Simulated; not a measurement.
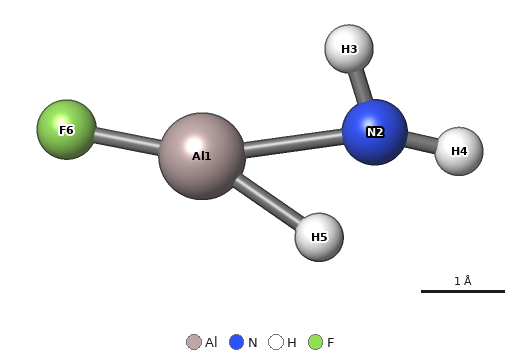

Figure 1. The starting structure (ball-and-stick view, seen on its broad side; atoms are numbered from 1 in the order of the input). Sticks mark near contacts. Bond lengths as drawn: Al–F 1.69 Å, Al–H 1.76 Å, Al–N 2.12 Å and H–N 1.06 Å.

# Geometry relaxation of AlNH₃F

- system: AlNH₃F
- method: RKS PBE0-D4/6-31G*

The input holds or restrains some coordinates. It belongs to a series of runs on one base structure; here: pulled along the bonds that form and break, towards end A. Figures and captions count atoms from 1; the log counts them from 0 in places.

### Input
```yaml
crystal:
  periodic: [false, false, false]
  atoms:
    - { symbol: Al, position_ang: [0.0, 0.0, 0.0] }
    - { symbol: "N", position_ang: [1.379, 0.0, 1.6102] }
    - { symbol: H, position_ang: [0.502, -0.2713, 2.1402] }
    - { symbol: H, position_ang: [2.256, 0.2713, 2.1402] }
    - { symbol: H, position_ang: [1.7491, 0.0, 0.1958] }
    - { symbol: F, position_ang: [-1.4635, 0.0, -0.845] }
basis:
  gaussian: { orbitals: "6-31G*" }
hamiltonian:
  xc: pbe0
  dispersion: d4
relax:
  f_tol: 0.15
  max_steps: 25
  restrain:
    - { distance: [1, 4], at: 2.26, k: 30.0 }
    - { distance: [0, 1], at: 1.92, k: 30.0 }
    - { distance: [0, 4], at: 1.56, k: 30.0 }
output:
  orbitals: {}
```

Launch command:
```bash
dft run input.yaml --threads 1 --pin off --max-ram 2048MiB --backend cpu --events-out ev --progress --plain --runs-dir out
```

### The program's output
```
The last accepted step is kept in [file] (removed where the run ends without a failure and the disk answers)
Engine: dft, aarch64-unknown-linux-gnu
Functional definition: PBE0
  parameter a = 0.25
  parameter kappa = 0.804
  parameter beta = 0.06672455060314922
  exchange = (1 - a)*pbe_x(kappa = kappa, mu = beta*pi^2/3) + a*exact_x
  correlation = pbe_c(beta = beta)
567 factors; integrals over basis functions are off by at most 5.9e-4 eV
mean field evaluation 1: about -10834.5958 eV, gradient 6.2e1 eV
mean field evaluation 2: about -10802.6524 eV, gradient 1.2e2 eV
mean field evaluation 4: about -10841.8663 eV, gradient 1.3e1 eV
mean field evaluation 8: about -10842.1549 eV, gradient 8.8e-2 eV
mean field evaluation 16: about -10842.1549 eV, gradient 3.3e-5 eV
mean field -10842.15489043 eV, -398.4418431469 hartree, gradient 3.3e-5 eV, S^2 0.000000; 0 other end points of the search recorded, 0 dependent functions left out
the calculation of the forces begins
reference -10842.15491933 eV, -398.4418442087 hartree; 16, 16 occupied and 39, 39 virtual orbitals, 567 factors
relax step   1: F+E_penalty+E_count = -10842.21064880 eV  Δ(F+E_penalty+E_count) = +0.000e0 eV  max|allowed force component| = 1.740e0 eV/Å  E_restraint = 10.75171990 eV  max|allowed force component, restraints' pulls added| = 2.232e1 eV/Å  Δτ_max = 0.0000 Å  (26 SCF iters, accepted)
  distance N 1 - H 4 = 1.4620 Å
  distance Al 0 - N 1 = 2.1200 Å
  distance Al 0 - H 4 = 1.7600 Å
these checks for a lower state are left out or cut short: starts, cluster_reference, orbital_swaps, neighbouring_geometries, increment
567 factors; integrals over basis functions are off by at most 5.9e-4 eV
mean field -10842.39931299 eV, -398.4508255103 hartree, gradient 2.5e-5 eV, S^2 0.000000; 0 other end points of the search recorded, 0 dependent functions left out
the calculation of the forces begins
reference -10842.39934303 eV, -398.4508266143 hartree; 16, 16 occupied and 39, 39 virtual orbitals, 567 factors
relax step   2: F+E_penalty+E_count = -10842.45400434 eV  Δ(F+E_penalty+E_count) = -2.434e-1 eV  max|allowed force component| = 2.608e0 eV/Å  E_restraint = 4.62384774 eV  max|allowed force component, restraints' pulls added| = 1.690e1 eV/Å  Δτ_max = 0.1948 Å  (35 SCF iters, accepted)
  distance N 1 - H 4 = 1.7430 Å
  distance Al 0 - N 1 = 2.0886 Å
  distance Al 0 - H 4 = 1.6720 Å
these checks for a lower state are left out or cut short: starts, cluster_reference, orbital_swaps, neighbouring_geometries, increment
567 factors; integrals over basis functions are off by at most 5.7e-4 eV
mean field evaluation 32: about -10843.5866 eV, gradient 1.5e-5 eV
mean field -10843.58657970 eV, -398.4944567570 hartree, gradient 1.5e-5 eV, S^2 0.000000; 0 other end points of the search recorded, 0 dependent functions left out
the calculation of the forces begins
reference -10843.58661069 eV, -398.4944578958 hartree; 16, 16 occupied and 39, 39 virtual orbitals, 567 factors
relax step   3: F+E_penalty+E_count = -10843.64160629 eV  Δ(F+E_penalty+E_count) = -1.188e0 eV  max|allowed force component| = 4.296e0 eV/Å  E_restraint = 1.03779280 eV  max|allowed force component, restraints' pulls added| = 9.454e0 eV/Å  Δτ_max = 0.1949 Å  (34 SCF iters, accepted)
  distance N 1 - H 4 = 2.0177 Å
  distance Al 0 - N 1 = 2.0113 Å
  distance Al 0 - H 4 = 1.6062 Å
these checks for a lower state are left out or cut short: starts, cluster_reference, orbital_swaps, neighbouring_geometries, increment
567 factors; integrals over basis functions are off by at most 5.4e-4 eV
mean field -10845.34161491 eV, -398.5589531113 hartree, gradient 2.2e-5 eV, S^2 0.000000; 0 other end points of the search recorded, 0 dependent functions left out
the calculation of the forces begins
reference -10845.34164625 eV, -398.5589542631 hartree; 16, 16 occupied and 39, 39 virtual orbitals, 567 factors
relax step   4: F+E_penalty+E_count = -10845.39805238 eV  Δ(F+E_penalty+E_count) = -1.756e0 eV  max|allowed force component| = 3.394e0 eV/Å  E_restraint = 0.01031854 eV  max|allowed force component, restraints' pulls added| = 3.336e0 eV/Å  Δτ_max = 0.1949 Å  (28 SCF iters, accepted)
  distance N 1 - H 4 = 2.2482 Å
  distance Al 0 - N 1 = 1.9088 Å
  distance Al 0 - H 4 = 1.5806 Å
these checks for a lower state are left out or cut short: starts, cluster_reference, orbital_swaps, neighbouring_geometries, increment
567 factors; integrals over basis functions are off by at most 5.0e-4 eV
mean field -10846.06338139 eV, -398.5854775405 hartree, gradient 2.9e-5 eV, S^2 0.000000; 0 other end points of the search recorded, 0 dependent functions left out
the calculation of the forces begins
reference -10846.06341312 eV, -398.5854787063 hartree; 16, 16 occupied and 39, 39 virtual orbitals, 567 factors
relax step   5: F+E_penalty+E_count = -10846.12080317 eV  Δ(F+E_penalty+E_count) = -7.228e-1 eV  max|allowed force component| = 2.732e0 eV/Å  E_restraint = 0.06257379 eV  max|allowed force component, restraints' pulls added| = 1.757e0 eV/Å  Δτ_max = 0.2000 Å  (28 SCF iters, accepted)
  distance N 1 - H 4 = 2.3003 Å
  distance Al 0 - N 1 = 1.8711 Å
  distance Al 0 - H 4 = 1.5726 Å
these checks for a lower state are left out or cut short: starts, cluster_reference, orbital_swaps, neighbouring_geometries, increment
567 factors; integrals over basis functions are off by at most 4.7e-4 eV
mean field -10846.57960113 eV, -398.6044482657 hartree, gradient 9.7e-6 eV, S^2 0.000000; 0 other end points of the search recorded, 0 dependent functions left out
the calculation of the forces begins
reference -10846.57963262 eV, -398.6044494232 hartree; 16, 16 occupied and 39, 39 virtual orbitals, 567 factors
relax step   6: F+E_penalty+E_count = -10846.63758340 eV  Δ(F+E_penalty+E_count) = -5.168e-1 eV  max|allowed force component| = 2.237e0 eV/Å  E_restraint = 0.28306189 eV  max|allowed force component, restraints' pulls added| = 1.736e0 eV/Å  Δτ_max = 0.1919 Å  (26 SCF iters, accepted)
  distance N 1 - H 4 = 2.3723 Å
  distance Al 0 - N 1 = 1.8409 Å
  distance Al 0 - H 4 = 1.5590 Å
these checks for a lower state are left out or cut short: starts, cluster_reference, orbital_swaps, neighbouring_geometries, increment
567 factors; integrals over basis functions are off by at most 4.7e-4 eV
mean field -10846.63301161 eV, -398.6064110649 hartree, gradient 1.0e-5 eV, S^2 0.000000; 0 other end points of the search recorded, 0 dependent functions left out
the calculation of the forces begins
reference -10846.63304279 eV, -398.6064122106 hartree; 16, 16 occupied and 39, 39 virtual orbitals, 567 factors
relax step   7: F+E_penalty+E_count = -10846.69155542 eV  Δ(F+E_penalty+E_count) = -5.397e-2 eV  max|allowed force component| = 2.110e0 eV/Å  E_restraint = 0.21801748 eV  max|allowed force component, restraints' pulls added| = 8.131e-1 eV/Å  Δτ_max = 0.0970 Å  (26 SCF iters, accepted)
  distance N 1 - H 4 = 2.3465 Å
  distance Al 0 - N 1 = 1.8362 Å
  distance Al 0 - H 4 = 1.5557 Å
these checks for a lower state are left out or cut short: starts, cluster_reference, orbital_swaps, neighbouring_geometries, increment
567 factors; integrals over basis functions are off by at most 4.8e-4 eV
mean field evaluation 64: about -10846.6325 eV, gradient 9.3e-5 eV
mean field -10846.63249549 eV, -398.6063920976 hartree, gradient 8.1e-6 eV, S^2 0.000000; 0 other end points of the search recorded, 0 dependent functions left out
the calculation of the forces begins
reference -10846.63252670 eV, -398.6063932445 hartree; 16, 16 occupied and 39, 39 virtual orbitals, 567 factors
relax step   8: F+E_penalty+E_count = -10846.69089978 eV  Δ(F+E_penalty+E_count) = +6.556e-4 eV  max|allowed force component| = 2.127e0 eV/Å  E_restraint = 0.16873079 eV  max|allowed force component, restraints' pulls added| = 1.510e-1 eV/Å  Δτ_max = 0.1012 Å  (25 SCF iters, accepted)
  distance N 1 - H 4 = 2.3223 Å
  distance Al 0 - N 1 = 1.8352 Å
  distance Al 0 - H 4 = 1.5466 Å
these checks for a lower state are left out or cut short: starts, cluster_reference, orbital_swaps, neighbouring_geometries, increment
567 factors; integrals over basis functions are off by at most 4.7e-4 eV
mean field -10846.62849922 eV, -398.6062452375 hartree, gradient 2.3e-5 eV, S^2 0.000000; 0 other end points of the search recorded, 0 dependent functions left out
the calculation of the forces begins
reference -10846.62853036 eV, -398.6062463820 hartree; 16, 16 occupied and 39, 39 virtual orbitals, 567 factors
relax step   9: F+E_penalty+E_count = -10846.68693995 eV  Δ(F+E_penalty+E_count) = +3.960e-3 eV  max|allowed force component| = 2.242e0 eV/Å  E_restraint = 0.16143008 eV  max|allowed force component, restraints' pulls added| = 2.154e-2 eV/Å  Δτ_max = 0.0245 Å  (23 SCF iters, accepted)
  distance N 1 - H 4 = 2.3210 Å
  distance Al 0 - N 1 = 1.8372 Å
  distance Al 0 - H 4 = 1.5466 Å
```

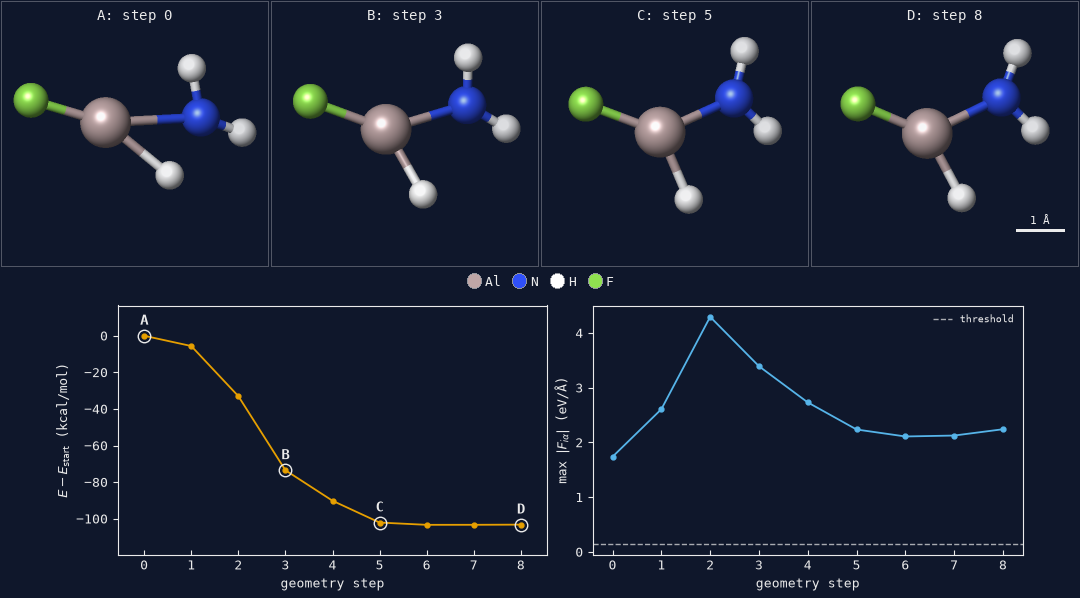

Figure 2. Frames of the restrained relaxation (ball-and-stick view, seen at a tilt) above the curves, on which the letters mark them (the first geometry is step 0 here and step 1 in the log).

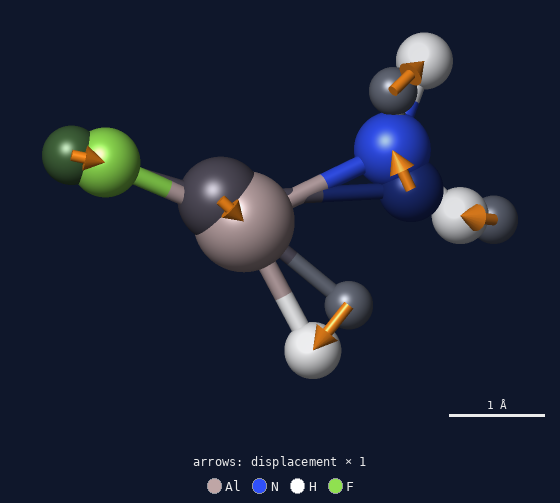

Figure 3. Start (faint) and end (solid) with the displacements as orange arrows, at true length (ball-and-stick view, seen at a tilt). The two geometries are laid on each other by the best rigid fit. The largest move after the best rigid fit is that of H5, 0.61 Å. By element the largest moves are H 0.61 Å, N 0.46 Å, F 0.37 Å, Al 0.34 Å. Among the contacts that change: Al1–N2 2.120 → 1.837 Å, Al1–H5 1.760 → 1.547 Å, N2–H3 1.060 → 1.011 Å, Al1–F6 1.690 → 1.646 Å. Among the angles that change: Al1–N2–H3 80.9° → 136.5°, Al1–N2–H4 156.6° → 112.0°, N2–Al1–H5 43.0° → 86.2°. After 8 geometry steps the energy has fallen by 103.2 kcal/mol. Largest force component: 1.7 eV/Å at the start, 2.2 eV/Å at the end. (Atoms are counted from 1 in the order of the input.)

```
567 factors; integrals over basis functions are off by at most 4.7e-4 eV
mean field -10846.62849922 eV, -398.6062452375 hartree, gradient 2.3e-5 eV, S^2 0.000000; 1 other end points of the search recorded, 0 dependent functions left out
the calculation of the forces begins
reference -10846.62853036 eV, -398.6062463820 hartree; 16, 16 occupied and 39, 39 virtual orbitals, 567 factors
Total energy: -10846.68697109 eV, -398.6083940392 hartree
Atom 0 at     0.335175     0.018313     0.026164 Å, force     1.213835    -0.031954     2.242143 eV/Å
Atom 1 at     0.944856    -0.033071     1.758471 Å, force    -1.508882    -0.087749    -0.666181 eV/Å
Atom 2 at     0.534756    -0.122747     2.678034 Å, force    -0.014070    -0.002415     0.004110 eV/Å
Atom 3 at     1.952533     0.035918     1.807983 Å, force     0.000812     0.003647    -0.002787 eV/Å
Atom 4 at     1.819606     0.165573    -0.382208 Å, force     0.286765     0.115860    -1.587374 eV/Å
Atom 5 at    -1.164327    -0.063987    -0.647044 Å, force     0.021541     0.002611     0.010090 eV/Å
Dipole moment:     0.106703    -0.006551     0.195508 e Å
```

### Trajectory as extended XYZ (Å, eV, eV/Å), 9 frames, from step=1 to step=9
```
6
Properties=species:S:1:pos:R:3:forces:R:3 step=1 energy=-10842.21065
Al    0.0000    0.0000    0.0000    0.1438   0.4195  -1.3382
N     1.3790    0.0000    1.6102    1.7390   1.3285  -1.0872
H     0.5020   -0.2713    2.1402    0.9097  -0.6166  -0.0741
H     2.2560    0.2713    2.1402   -1.7398  -0.2417   0.2304
H     1.7491    0.0000    0.1958   -1.3526  -0.9332   1.5074
F    -1.4635    0.0000   -0.8450    0.2999   0.0435   0.7618
6
Properties=species:S:1:pos:R:3:forces:R:3 step=2 energy=-10842.45400
Al    0.0681    0.0071    0.0269    2.6083   1.0717  -0.2028
N     1.3257    0.0318    1.6943   -1.4967   0.5398  -1.9836
H     0.4873   -0.2921    2.1699    0.5514  -0.7278   2.2980
H     2.2307    0.2688    2.1627   -1.8497  -0.0464   0.3072
H     1.7398   -0.0167    0.0019   -0.9745  -0.6933  -1.8862
F    -1.4290    0.0010   -0.8143    1.1612  -0.1440   1.4674
6
Properties=species:S:1:pos:R:3:forces:R:3 step=3 energy=-10843.64161
Al    0.1580    0.0320    0.0540    2.4570   0.8011   0.4788
N     1.2282    0.0448    1.7569    0.0276   1.2858  -3.1766
H     0.4839   -0.3093    2.2339   -1.3597  -1.2705   4.2957
H     2.1986    0.2704    2.1651   -2.8035  -0.5327  -0.7516
H     1.7438   -0.0346   -0.1921   -0.4749  -0.1795  -2.6434
F    -1.3900   -0.0034   -0.7764    2.1536  -0.1042   1.7971
6
Properties=species:S:1:pos:R:3:forces:R:3 step=4 energy=-10845.39805
Al    0.2619    0.0520    0.0833    1.3544   0.3031   0.5638
N     1.1492    0.0696    1.7733   -3.3936  -0.3937  -1.5242
H     0.4416   -0.3352    2.3832    1.1603   0.3483   1.5038
H     2.1105    0.2517    2.0972   -1.1547  -0.3394  -0.2540
H     1.7690   -0.0320   -0.3854   -0.2920   0.0626  -1.9500
F    -1.3095   -0.0060   -0.7101    2.3256   0.0191   1.6607
6
Properties=species:S:1:pos:R:3:forces:R:3 step=5 energy=-10846.12080
Al    0.2983   -0.1444    0.0733    1.1073   1.3719   0.9796
N     1.0649   -0.0161    1.7754   -2.7323  -0.6382  -1.4975
H     0.4744   -0.2605    2.5510    0.6057   0.3027   1.0466
H     2.0304    0.2551    1.9472   -0.4787  -0.3197  -0.0031
H     1.7785    0.0774   -0.4094   -0.0979  -0.1211  -1.6848
F    -1.2239    0.0885   -0.6961    1.5958  -0.5956   1.1592
6
Properties=species:S:1:pos:R:3:forces:R:3 step=6 energy=-10846.63758
Al    0.3486   -0.0959    0.0509    0.4573   0.6819   1.3894
N     0.9962   -0.0654    1.7739   -2.2374  -0.2959  -0.1153
H     0.4637   -0.1219    2.6629    1.0342   0.0858  -0.7312
H     2.0016    0.0880    1.8575   -0.5198  -0.1294   0.1696
H     1.7988    0.1920   -0.4436    0.0903  -0.0597  -1.4031
F    -1.1862    0.0032   -0.6602    1.1754  -0.2827   0.6905
6
Properties=species:S:1:pos:R:3:forces:R:3 step=7 energy=-10846.69155
Al    0.3674   -0.0300    0.0100    0.8267   0.2375   2.1099
N     0.9696   -0.0473    1.7445   -1.8072  -0.2023  -0.3251
H     0.4541   -0.1389    2.6289    0.6770   0.1028  -0.4626
H     1.9741    0.0821    1.8481   -0.3867  -0.0984   0.1343
H     1.8495    0.1659   -0.4203    0.1337   0.0488  -1.5466
F    -1.1921   -0.0318   -0.5698    0.5565  -0.0885   0.0900
6
Properties=species:S:1:pos:R:3:forces:R:3 step=8 energy=-10846.69090
Al    0.3289    0.0341    0.0364    1.3622  -0.0999   2.1269
N     0.9552   -0.0282    1.7603   -1.6534  -0.0767  -0.5562
H     0.5237   -0.1155    2.6728    0.1245  -0.0004  -0.0425
H     1.9648    0.0163    1.8161   -0.0657   0.0173   0.0139
H     1.8092    0.1704   -0.3901    0.2805   0.1303  -1.5787
F    -1.1592   -0.0771   -0.6541   -0.0480   0.0295   0.0367
6
Properties=species:S:1:pos:R:3:forces:R:3 step=9 energy=-10846.68694
Al    0.3352    0.0183    0.0262    1.2138  -0.0320   2.2421
N     0.9449   -0.0331    1.7585   -1.5089  -0.0877  -0.6662
H     0.5348   -0.1227    2.6780   -0.0141  -0.0024   0.0041
H     1.9525    0.0359    1.8080    0.0008   0.0036  -0.0028
H     1.8196    0.1656   -0.3822    0.2868   0.1159  -1.5874
F    -1.1643   -0.0640   -0.6470    0.0215   0.0026   0.0101
```

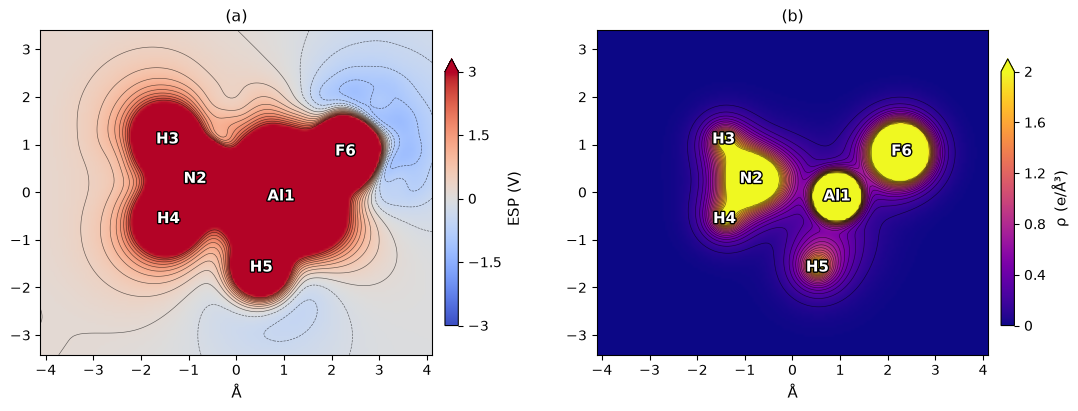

Figure 4. (a) molecular electrostatic potential; (b) total electron density on the molecular plane. Atoms in the plane: Al, N, H and F. Al–N (1.84 Å): ρ is about 0.71 e/Å³ halfway. N–H (1.01 Å): ρ is about 2.8 e/Å³ halfway, with its minimum of 2.2 e/Å³ about 0.7 Å from N.

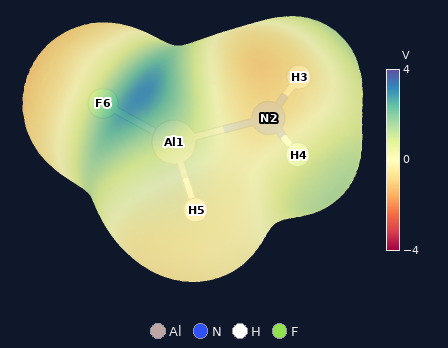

Figure 5. The electrostatic potential painted on the density surface at 0.002 e/bohr³, seen at a tilt; the colour scale runs from red (negative) to blue (positive).

### Summary

```json
{"quantity": "outcome", "value": "converged under the restraints of the input"}
{"quantity": "total energy", "value": "−10846.6870 eV"}
{"quantity": "mean-field energy", "value": "−10846.6285 eV"}
{"quantity": "largest force (length of the vector) at the end, held atoms and coordinates included", "value": "2.550 eV/Å"}
{"quantity": "hardware", "value": "1 thread of Arm Neoverse V1, 24 GiB of memory available, shared host"}
{"quantity": "wall time", "value": "17 s"}
{"quantity": "peak memory", "value": "0.12 GiB"}
```
